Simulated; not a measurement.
**F on Pt(100): change of the work function**

Aim: the work function of Pt(100) at several coverages of F (hollow site), and the dipole that each adsorbate carries.

Method: plane-wave DFT, PBE, built-in PAW.

### Step 1. Starting point

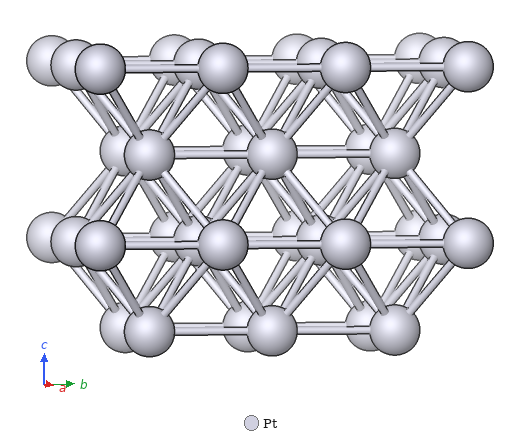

The starting structure, seen from the side, with the c axis up (platinum light grey). 2×3×1 cells are drawn. Some periodic images of atoms are drawn too.

The cell holds 4 atoms: 4 Pt. Its edges and angles: a = 2.772 Å, b = 2.772 Å, c = 23.880 Å, α = 90.0°, β = 90.0°, γ = 90.0°. Vacuum lies along c.

### Step 2. The clean slab

The bare slab comes first, as the zero from which every change is counted. The two lowest layers are held at bulk places and the upper ones relax. The dipole correction removes the false field that a one-sided slab makes across the periodic vacuum, so each face gets a flat vacuum level of its own.

File input.yaml:

```yaml
crystal:
  lattice:
    - [2.7718585823, 0.0, 0.0]
    - [0.0, 2.7718585823, 0.0]
    - [0.0, 0.0, 23.88]
  atoms:
    - { symbol: Pt, position: [0.5, 0.5, 0.3768844221] }
    - { symbol: Pt, position: [0.0, 0.0, 0.458961474] }
    - { symbol: Pt, position: [0.5, 0.5, 0.541038526] }
    - { symbol: Pt, position: [0.0, 0.0, 0.6231155779] }
kpoints:
  mp_grid: { grid: [12, 12, 1] }
hamiltonian:
  xc: pbe
scf:
  occupations: { method: fermi_dirac, width: 0.1 }
  convergence: { dr2_threshold: 1.0e-08 }
efield:
  axis: 3
  dipole_correction: true
  ramp_position: 0.97
  ramp_width: 0.06
relax:
  f_tol: 0.02
  max_steps: 60
  constraints: [{ sites: [0, 1] }]
output:
  write_potential: true
  write_density: true
  volumetric_format: npy
```

Command:

```bash
$ dft run input.yaml --threads 4 --pin off --max-ram 16384MiB --backend cpu --events-out ev --progress --plain --runs-dir out
```

Numbers of over 12 decimals in the logs are rounded to 6 here.

The program printed:

```text
Engine: dft, aarch64-unknown-linux-gnu
Pseudopotentials: kind: paw
Pseudopotential: Pt, paw, valence charge 18, recommended cutoff 420 eV (normal), Pt.paw
Functional definition: PBE
  parameter kappa = 0.804
  parameter beta = 0.066725
  exchange = pbe_x(kappa = kappa, mu = beta*pi^2/3)
  correlation = pbe_c(beta = beta)
Crystal: 4 atoms, lattice volume = 183.475 Å³
Basis set: ecut = 420 eV, 3659 PW (Γ), exchange–correlation on 40×40×320 points (8 copies of the dense FFT grid, shifted against one another)
Bands: 44, of which v1, the nominal top of the filled ones, is band 36 counted from 1 (35 counted from 0)
Symmetry: 8 space group operations
k-points: 28 of 144
Non-local potential: Pt, projectors of the file, l = 0: 3, l = 1: 2, l = 2: 2, l = 3: 1
PAW form: soft (Blöchl's): semilocal exchange-correlation on the pseudo side does not see the compensation charge
PAW one-centre angular grid: Pt, 590 points (default); XC on 64 Gauss nodes
Initial density: superposition of atomic densities (neutral atoms: chi_scale 0, normalization atom), corrected by the library's trained network
Initial wavefunctions: pseudopotential atomic-orbital guess
Functional: x = pbe(κ = 0.804, μ = 0.219515), c = pbe(β = 0.066725)
SCF iter   1: F=—  HF=-50090.468609 eV  |F-HF|=—  |Δ(HF+E_count)|=         —  Δρ=8.04e-3  dr2=7.30e-1  ethr=1.77e-3  p=0.000 e·Å  D=1.04e-13 V/Å  ΔV_dip=-0.00 eV  dr2_dipole=4.98e-7  V_vac-E_F(+/−)=5.19/5.19 eV  ⟨swp⟩=8.3  Hψ=5558  notcnv=0  defer=9
efield: sawtooth ramp at fractional position 0.9700 (set: `efield.ramp_position`, or a place that a band, a saddle search or an elastic batch's reference lends), width 0.0600; the density the first Hamiltonian is built on has a dipole p = 0.000 e·Å; the dipole correction subtracts the counter field D = 1.04e-13 V/Å, which shifts the + side's vacuum level by -0.00 eV against the − side's; the planar-averaged density in the ramp window peaks in size at 3.8e-6 e/Å³
preconditioner: auto → LDOS  [metal: Δε(μ)=0.022 eV  Ē_g=7.459 eV  σ=0.100 eV  W_gap=0.05  n_scr=36 (ndim 8)  ℏωp=17.3 eV  f_vac=0.607  D(μ)=6.87/eV (n_scr^D=54)  β→1.0]
SCF iter   2: F=—  HF=-50090.449355 eV  |F-HF|=—  |Δ(HF+E_count)|=   1.93e-2  Δρ=5.49e-3  dr2=9.54e-2  ethr=1.01e-3  p=0.000 e·Å  D=3.52e-5 V/Å  ΔV_dip=-0.00 eV  dr2_dipole=5.42e-7  V_vac-E_F(+/−)=5.66/5.67 eV  ⟨swp⟩=2.4  Hψ=1628  notcnv=0  defer=30
SCF iter   3: F=—  HF=-50090.441055 eV  |F-HF|=—  |Δ(HF+E_count)|=   8.30e-3  Δρ=1.95e-3  dr2=6.90e-2  ethr=1.33e-4  p=0.000 e·Å  D=4.87e-6 V/Å  ΔV_dip=-0.00 eV  dr2_dipole=4.18e-8  V_vac-E_F(+/−)=5.55/5.55 eV  ⟨swp⟩=2.0  Hψ=1911  notcnv=0  defer=30
SCF iter   4: F=—  HF=-50090.437309 eV  |F-HF|=—  |Δ(HF+E_count)|=   3.75e-3  Δρ=6.62e-4  dr2=1.10e-3  ethr=9.59e-5  p=0.000 e·Å  D=7.89e-7 V/Å  ΔV_dip=-0.00 eV  dr2_dipole=9.83e-10  V_vac-E_F(+/−)=5.66/5.66 eV  ⟨swp⟩=1.8  Hψ=1304  notcnv=0  defer=30
SCF iter   5: F=—  HF=-50090.437574 eV  |F-HF|=—  |Δ(HF+E_count)|=   2.65e-4  Δρ=2.48e-4  dr2=1.11e-4  ethr=1.52e-6  p=0.000 e·Å  D=8.19e-7 V/Å  ΔV_dip=-0.00 eV  dr2_dipole=2.05e-10  V_vac-E_F(+/−)=5.65/5.65 eV  ⟨swp⟩=2.8  Hψ=2122  notcnv=0  defer=30
SCF iter   6: F=—  HF=-50090.437595 eV  |F-HF|=—  |Δ(HF+E_count)|=   2.06e-5  Δρ=5.85e-5  dr2=1.53e-5  ethr=1.55e-7  p=-0.000 e·Å  D=-4.67e-8 V/Å  ΔV_dip=0.00 eV  dr2_dipole=3.46e-11  V_vac-E_F(+/−)=5.64/5.64 eV  ⟨swp⟩=2.1  Hψ=1826  notcnv=0  defer=30
SCF iter   7: F=—  HF=-50090.437619 eV  |F-HF|=—  |Δ(HF+E_count)|=   2.43e-5  Δρ=2.04e-5  dr2=1.14e-6  ethr=2.12e-8  p=-0.000 e·Å  D=-2.67e-7 V/Å  ΔV_dip=0.00 eV  dr2_dipole=3.82e-11  V_vac-E_F(+/−)=5.64/5.64 eV  ⟨swp⟩=2.3  Hψ=1864  notcnv=0  defer=30
SCF iter   8: F=—  HF=-50090.437617 eV  |F-HF|=—  |Δ(HF+E_count)|=   1.89e-6  Δρ=8.32e-6  dr2=3.11e-7  ethr=1.58e-9  p=0.000 e·Å  D=8.03e-9 V/Å  ΔV_dip=-0.00 eV  dr2_dipole=2.56e-13  V_vac-E_F(+/−)=5.64/5.64 eV  ⟨swp⟩=3.0  Hψ=2287  notcnv=0  defer=28
SCF iter   9: F=—  HF=-50090.437617 eV  |F-HF|=—  |Δ(HF+E_count)|=   1.58e-8  Δρ=1.89e-6  dr2=2.08e-8  ethr=4.31e-10  p=-0.000 e·Å  D=-4.39e-8 V/Å  ΔV_dip=0.00 eV  dr2_dipole=1.32e-12  V_vac-E_F(+/−)=5.64/5.64 eV  ⟨swp⟩=2.0  Hψ=1753  notcnv=0  defer=28
SCF iter  10: F=-50090.437617 eV  HF=-50090.437617 eV  |F-HF|=2.75e-9  |Δ(HF+E_count)|=   8.80e-9  Δρ=3.52e-7  dr2=3.02e-10  ethr=1.39e-11  p=-0.000 e·Å  D=-1.79e-8 V/Å  ΔV_dip=0.00 eV  dr2_dipole=1.19e-13  V_vac-E_F(+/−)=5.64/5.64 eV  ⟨swp⟩=10.2  Hψ=8697  notcnv=0
SCF 1 converged in 10 iterations: F = -50090.437617 eV  dr2 = 3.02e-10
  greatest PAW one-centre occupation: 1.000 electrons in one spin orbital (limit 2), on the Pt atom at site 2 (counted from 0), in its partial waves of l = 0
relax step   1: F+E_penalty+E_count = -50090.43761743 eV  Δ(F+E_penalty+E_count) = +0.000e0 eV  max|allowed force component| = 2.113e-1 eV/Å  Δτ_max = 0.0000 Å  (10 SCF iters, accepted)
Initial density: handed on by an earlier stage of this run
Initial wavefunctions: those handed on with the density
iter 1 solved again at ethr=1.68e-4 eV; its pass at ethr=3.10e-3 eV (dr2=1.21e-1 eV) is discarded
SCF iter   1: F=—  HF=-50090.448861 eV  |F-HF|=—  |Δ(HF+E_count)|=         —  Δρ=7.20e-3  dr2=1.44e-1  ethr=1.68e-4  p=0.000 e·Å  D=1.16e-7 V/Å  ΔV_dip=-0.00 eV  dr2_dipole=2.86e-2  V_vac-E_F(+/−)=5.68/5.68 eV  ⟨swp⟩=2.0  Hψ=4900  notcnv=0  defer=32
efield: sawtooth ramp at fractional position 0.9700 (set: `efield.ramp_position`, or a place that a band, a saddle search or an elastic batch's reference lends), width 0.0600; the density the first Hamiltonian is built on has a dipole p = 0.000 e·Å; the dipole correction subtracts the counter field D = 1.16e-7 V/Å, which shifts the + side's vacuum level by -0.00 eV against the − side's; the planar-averaged density in the ramp window peaks in size at 7.2e-7 e/Å³
eigensolver tolerance schedule calibrated: the retry pair's looser diagonalisation under-reported the residual by θ = 0.16 (0.12/decade); ethr = c·dr2/N_el runs at the constant in force after the calibration composes with the one it found (an armed cap, an earlier calibration), c = 6.5e-2
preconditioner: auto → LDOS  [metal: Δε(μ)=0.007 eV  Ē_g=7.403 eV  σ=0.100 eV  W_gap=0.02  n_scr=36 (ndim 8)  ℏωp=17.3 eV  f_vac=0.602  D(μ)=7.40/eV (n_scr^D=64)  β→1.0]
SCF iter   2: F=—  HF=-50090.446790 eV  |F-HF|=—  |Δ(HF+E_count)|=   2.07e-3  Δρ=3.16e-3  dr2=5.27e-2  ethr=1.30e-4  p=0.004 e·Å  D=4.28e-3 V/Å  ΔV_dip=-0.10 eV  dr2_dipole=1.12e-2  V_vac-E_F(+/−)=5.57/5.67 eV  ⟨swp⟩=2.0  Hψ=2079  notcnv=0  defer=32
[...]
SCF iter   4: F=—  HF=-50090.445358 eV  |F-HF|=—  |Δ(HF+E_count)|=   1.13e-3  Δρ=1.63e-4  dr2=6.22e-5  ethr=9.24e-6  p=-0.000 e·Å  D=-5.09e-5 V/Å  ΔV_dip=0.00 eV  dr2_dipole=3.74e-6  V_vac-E_F(+/−)=5.65/5.65 eV  ⟨swp⟩=2.0  Hψ=1819  notcnv=0  defer=33
SCF iter   5: F=—  HF=-50090.445347 eV  |F-HF|=—  |Δ(HF+E_count)|=   1.14e-5  Δρ=5.80e-5  dr2=2.88e-5  ethr=8.64e-8  p=-0.000 e·Å  D=-5.54e-5 V/Å  ΔV_dip=0.00 eV  dr2_dipole=1.59e-7  V_vac-E_F(+/−)=5.65/5.65 eV  ⟨swp⟩=3.0  Hψ=2355  notcnv=0  defer=33
SCF iter   6: F=—  HF=-50090.445350 eV  |F-HF|=—  |Δ(HF+E_count)|=   3.11e-6  Δρ=2.93e-5  dr2=1.00e-5  ethr=4.00e-8  p=-0.000 e·Å  D=-9.50e-5 V/Å  ΔV_dip=0.00 eV  dr2_dipole=4.97e-10  V_vac-E_F(+/−)=5.65/5.65 eV  ⟨swp⟩=1.0  Hψ=1199  notcnv=0  defer=33
SCF iter   7: F=—  HF=-50090.445343 eV  |F-HF|=—  |Δ(HF+E_count)|=   6.53e-6  Δρ=1.44e-5  dr2=1.38e-6  ethr=1.39e-8  p=-0.000 e·Å  D=-1.18e-4 V/Å  ΔV_dip=0.00 eV  dr2_dipole=5.10e-9  V_vac-E_F(+/−)=5.65/5.65 eV  ⟨swp⟩=1.1  Hψ=1219  notcnv=0  defer=33
SCF iter   8: F=—  HF=-50090.445344 eV  |F-HF|=—  |Δ(HF+E_count)|=   6.77e-7  Δρ=5.00e-6  dr2=9.92e-8  ethr=1.91e-9  p=-0.000 e·Å  D=-1.35e-4 V/Å  ΔV_dip=0.00 eV  dr2_dipole=3.42e-10  V_vac-E_F(+/−)=5.65/5.65 eV  ⟨swp⟩=2.0  Hψ=1449  notcnv=0  defer=33
SCF iter   9: F=—  HF=-50090.445344 eV  |F-HF|=—  |Δ(HF+E_count)|=   1.17e-7  Δρ=1.59e-6  dr2=1.06e-8  ethr=1.38e-10  p=-0.000 e·Å  D=-1.32e-4 V/Å  ΔV_dip=0.00 eV  dr2_dipole=1.56e-10  V_vac-E_F(+/−)=5.65/5.65 eV  ⟨swp⟩=2.1  Hψ=1693  notcnv=0  defer=33
SCF iter  10: F=-50090.445344 eV  HF=-50090.445344 eV  |F-HF|=4.93e-9  |Δ(HF+E_count)|=   2.56e-8  Δρ=6.75e-7  dr2=2.59e-9  ethr=1.39e-11  p=-0.000 e·Å  D=-1.31e-4 V/Å  ΔV_dip=0.00 eV  dr2_dipole=4.34e-11  V_vac-E_F(+/−)=5.65/5.65 eV  ⟨swp⟩=9.1  Hψ=7976  notcnv=0
SCF 3 converged in 10 iterations: F = -50090.445344 eV  dr2 = 2.59e-9
relax step   3: F+E_penalty+E_count = -50090.44534417 eV  Δ(F+E_penalty+E_count) = -7.708e-3 eV  max|allowed force component| = 2.648e-2 eV/Å  Δτ_max = 0.0673 Å  (10 SCF iters, accepted)
SCF iter   1: F=—  HF=-50090.445437 eV  |F-HF|=—  |Δ(HF+E_count)|=         —  Δρ=3.18e-4  dr2=1.94e-4  ethr=7.05e-6  p=-0.000 e·Å  D=-1.31e-4 V/Å  ΔV_dip=0.00 eV  dr2_dipole=2.64e-5  V_vac-E_F(+/−)=5.66/5.65 eV  ⟨swp⟩=2.1  Hψ=2394  notcnv=0  defer=32
efield: sawtooth ramp at fractional position 0.9700 (set: `efield.ramp_position`, or a place that a band, a saddle search or an elastic batch's reference lends), width 0.0600; the density the first Hamiltonian is built on has a dipole p = -0.000 e·Å; the dipole correction subtracts the counter field D = -1.31e-4 V/Å, which shifts the + side's vacuum level by +0.00 eV against the − side's; the planar-averaged density in the ramp window peaks in size at 4.8e-7 e/Å³
preconditioner: auto → LDOS  [metal: Δε(μ)=0.022 eV  Ē_g=7.459 eV  σ=0.100 eV  W_gap=0.06  n_scr=36 (ndim 8)  ℏωp=17.3 eV  f_vac=0.605  D(μ)=7.26/eV (n_scr^D=64)  β→1.0]
SCF iter   2: F=—  HF=-50090.445425 eV  |F-HF|=—  |Δ(HF+E_count)|=   1.19e-5  Δρ=1.34e-4  dr2=8.54e-5  ethr=2.70e-7  p=0.000 e·Å  D=5.04e-5 V/Å  ΔV_dip=-0.00 eV  dr2_dipole=1.99e-5  V_vac-E_F(+/−)=5.65/5.65 eV  ⟨swp⟩=2.9  Hψ=2553  notcnv=0  defer=32
SCF iter   3: F=—  HF=-50090.445416 eV  |F-HF|=—  |Δ(HF+E_count)|=   9.02e-6  Δρ=4.28e-5  dr2=1.09e-5  ethr=1.19e-7  p=-0.000 e·Å  D=-1.63e-4 V/Å  ΔV_dip=0.00 eV  dr2_dipole=2.88e-7  V_vac-E_F(+/−)=5.66/5.65 eV  ⟨swp⟩=2.0  Hψ=1825  notcnv=0  defer=32
SCF iter   4: F=—  HF=-50090.445411 eV  |F-HF|=—  |Δ(HF+E_count)|=   5.54e-6  Δρ=1.49e-5  dr2=5.94e-7  ethr=1.51e-8  p=-0.000 e·Å  D=-1.36e-4 V/Å  ΔV_dip=0.00 eV  dr2_dipole=3.80e-9  V_vac-E_F(+/−)=5.66/5.65 eV  ⟨swp⟩=2.0  Hψ=1747  notcnv=0  defer=32
SCF iter   5: F=—  HF=-50090.445412 eV  |F-HF|=—  |Δ(HF+E_count)|=   1.84e-6  Δρ=5.87e-6  dr2=3.03e-7  ethr=8.25e-10  p=-0.000 e·Å  D=-1.31e-4 V/Å  ΔV_dip=0.00 eV  dr2_dipole=1.47e-9  V_vac-E_F(+/−)=5.66/5.65 eV  ⟨swp⟩=2.9  Hψ=2117  notcnv=0  defer=32
SCF iter   6: F=—  HF=-50090.445412 eV  |F-HF|=—  |Δ(HF+E_count)|=   4.17e-8  Δρ=3.53e-6  dr2=1.11e-7  ethr=4.20e-10  p=-0.000 e·Å  D=-1.33e-4 V/Å  ΔV_dip=0.00 eV  dr2_dipole=7.73e-10  V_vac-E_F(+/−)=5.66/5.65 eV  ⟨swp⟩=1.1  Hψ=1201  notcnv=0  defer=32
SCF iter   7: F=-50090.445413 eV  HF=-50090.445413 eV  |F-HF|=8.53e-9  |Δ(HF+E_count)|=   3.68e-8  Δρ=1.34e-6  dr2=8.34e-9  ethr=1.39e-11  p=-0.000 e·Å  D=-1.32e-4 V/Å  ΔV_dip=0.00 eV  dr2_dipole=3.90e-12  V_vac-E_F(+/−)=5.66/5.65 eV  ⟨swp⟩=9.0  Hψ=8757  notcnv=0
SCF 4 converged in 7 iterations: F = -50090.445413 eV  dr2 = 8.34e-9
relax step   4: F+E_penalty+E_count = -50090.44541254 eV  Δ(F+E_penalty+E_count) = -6.837e-5 eV  max|allowed force component| = 8.249e-4 eV/Å  Δτ_max = 0.0046 Å  (7 SCF iters, accepted)
NSCF: frozen V_eff on 28 k-points
the band table was solved once a step of the walk had ended and its energy, with any forces and stress, was formed, with the checks that follow a solve (6532 applications of the Hamiltonian). They found nothing against the state; the energy, forces and stress were not computed again (output.eigenvalues in the input reference)
WARN: The output density's exchange-correlation potential varies sharply where the density is thin. Do not read a vacuum level from v_tot or v_xc, or from such a field of the output density. On a cell that repeats whose density bears no net charge and no dipole along the vacuum's axis use v_es (v_loc + v_h of the components); under efield.dipole_correction with no amplitude use v_es + v_field, which holds any externa [...]
SCF converged after 7 iterations
Free energy (F): -50090.445413 eV
Harris-Foulkes:  -50090.445413 eV  (|F-HF|=8.53e-9)
Internal energy: -50090.216692 eV  (E = F + TS)
E sigma→0 (E₀):  -50090.331052 eV
Entropy (-TS):   -0.228721 eV (-57.180 meV/atom)
Fermi energy:    3.855133 eV
Dipole field:    D = -0.000129 V/Å  (p = -0.000131 e·Å, saw-weighted, corrected)
Work function:   Φ+ = 5.6553 eV   Φ− = 5.6522 eV
Levels:          The Fermi level and band energies are counted from a zero that moves with the ramp; work functions are not
--- Per-component energies (eV) ---
  E_band       = -1889.403345
  E_kinetic    = 2546.711662
  E_local      = -116444.306202  (includes V_loc(G=0)·N_el)
  E_nonlocal   = 801.046174
  E_hartree    = 56784.297527
  E_xc         = -1043.845394
  E_vxc        = -1206.741734  (∫ρ·V_xc dr)
  E_paw        = -37816.425362  (= ΣΔE_a)
  E_vpaw       = -1154.697666  (= ΣTr[D̂ρ^β])
  E_aug_tail   = 0.000804  (compensation charges beyond the density's cutoff)
  E_efield     = 0.000000  (sawtooth field / dipole correction)
  E_vefield    = 0.000241  (∫n·V_field dr)
  E_ewald      = 45082.304099
  E_smearing   = -0.228721  (= −TS)
  E_closure    = -0.000000  (closes the sum)
  Σ components = -50090.445413   (vs F -50090.445413, Δ=0.00e0)
--- Forces (eV/Å), atoms counted from 1 ---
  atom   1  Pt    -0.00000000     0.00000000    -0.09145915
  atom   2  Pt     0.00000000     0.00000000     0.09063185
  atom   3  Pt     0.00000000     0.00000000     0.00002566
  atom   4  Pt     0.00000000     0.00000000     0.00082491
  max |Σ_I F_I| component: 2.33e-5 eV/Å
--- Band table (eV; the first three rows and the last of 28) ---
  k-point 0: bands = [... 32 lower, 3.1245, 3.2159, 3.2159, 3.8341, 4.0018, 4.1157, 4.1157, 4.1269, ... 4 higher]
  k-point 1: bands = [... 32 lower, 2.7441, 2.7810, 3.4747, 3.5937, 3.6566, 3.8896, 4.1778, 4.7078, ... 4 higher]
  k-point 2: bands = [... 32 lower, 2.4631, 2.4811, 3.4027, 3.4128, 3.4257, 3.8354, 4.1687, 5.6199, ... 4 higher]
  k-point 27: bands = [... 32 lower, 4.3781, 4.3925, 4.9579, 4.9788, 7.2040, 7.2040, 9.9928, 9.9928, ... 4 higher]
--- Relaxed structure (4 steps of the walk, 4 accepted, 0 SCFs on fresh bases) ---
  F+E_penalty+E_count = -50090.44541254 eV   max|allowed force component| = 8.249e-4 eV/Å
  atoms:
    - { symbol: Pt, position: [0.5, 0.5, 0.3768844221] }
    - { symbol: Pt, position: [0.0, 0.0, 0.458961474] }
    - { symbol: Pt, position: [0.5, 0.5, 0.542925] }
    - { symbol: Pt, position: [0, 0.0, 0.625565] }
```

The job ended after 23 s (4 threads of Arm Neoverse V1, shared host; peak memory 0.54 GiB).

The steps of the relaxation:

```
step  energy less that of the first step (eV)  largest force component (eV/Å)
   1                                   0.0000                          0.2113
   2                                   0.0000                          0.1645
   3                                  -0.0077                          0.0265
   4                                  -0.0078                          0.0008
```

The run keeps the 8 symmetry operations that it works with, so distortions that break them were not tested.

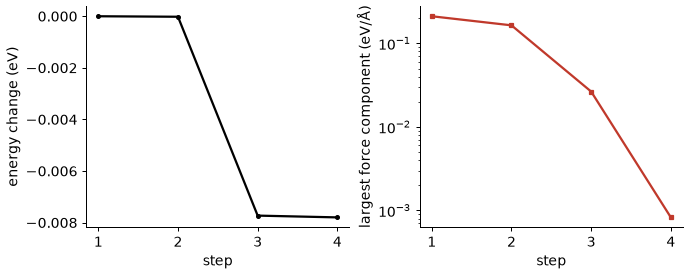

Energy and largest force along the relaxation.

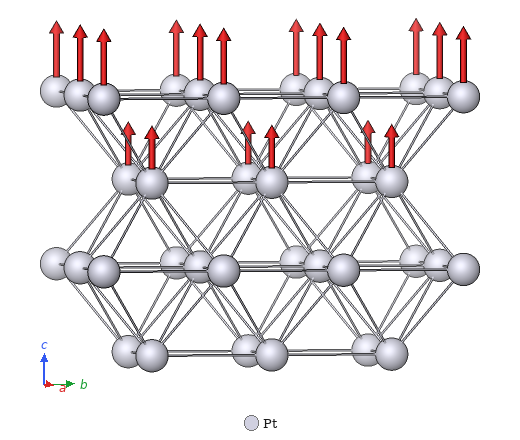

Displacements in the relaxation, exaggerated; the longest in the cell stands for 0.06 Å. 2×3×1 cells are drawn. Some periodic images of atoms are drawn too.

The atoms that moved most (Å):

```
atom     dx     dy     dz  length
 Pt4  0.000  0.000  0.058   0.058
 Pt3  0.000  0.000  0.045   0.045
```

Final coordinates:

```cif
data_structure
_symmetry_space_group_name_H-M 'P 1'
_symmetry_Int_Tables_number 1
_cell_length_a 2.7719
_cell_length_b 2.7719
_cell_length_c 23.8800
_cell_angle_alpha 90.000
_cell_angle_beta 90.000
_cell_angle_gamma 90.000
_cell_volume 183.47
loop_
_atom_site_label
_atom_site_type_symbol
_atom_site_fract_x
_atom_site_fract_y
_atom_site_fract_z
_atom_site_occupancy
Pt1 Pt 0.50000 0.50000 0.37688 1
Pt2 Pt 0.00000 0.00000 0.45896 1
Pt3 Pt 0.50000 0.50000 0.54293 1
Pt4 Pt 0.00000 0.00000 0.62557 1
```

This step gave:

```yaml
energy_at_zero_smearing: -50090.3311 eV
work_function_upper_face: 5.655 eV
dipole_along_the_normal: -1.31e-4 e·Å
```

Running mean over 1.96 Å of the planar mean; the ramp of the sawtooth is left out. The electron's electrostatic potential energy less the Fermi level by z:

```
z (Å)  electron's electrostatic potential energy less the Fermi level (eV)
    3                                                                 5.65
    4                                                                 5.65
    5                                                                 5.65
    6                                                                 5.61
    7                                                                 4.96
    8                                                                -3.03
    9                                                                -11.3
   10                                                                -12.0
   11                                                                -12.1
   12                                                                -11.7
   13                                                                -12.1
   14                                                                -11.8
   15                                                                -11.1
   16                                                                -2.23
   17                                                                 5.07
   18                                                                 5.62
   19                                                                 5.65
   20                                                                 5.66
```

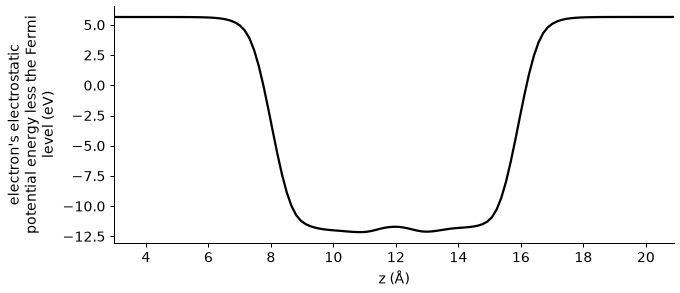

Electron's electrostatic potential energy less the Fermi level against z.

The relaxation took 4 steps and lowered the energy by 0.0078 eV; the largest force on the free atoms ends at 8.2e-4 eV/Å.

The work function of the upper face is 5.66 eV.

(Part 1 of 4 ends here.)

[Logs are printed without paths, hosts, clocks, repeated set-up lines and the standing remarks that a program may print on its own settings, such as how far it seeks lower states.]

[Hosts, paths, dates, database ids (printed as entryN), source tags and the programs' standing remarks are cut or masked in the printed files.]

[Maps of the electrostatic potential energy from the program leave out the sawtooth potential of an applied field or a dipole correction, so their vacuum need not be flat; planar profiles and work functions include it.]
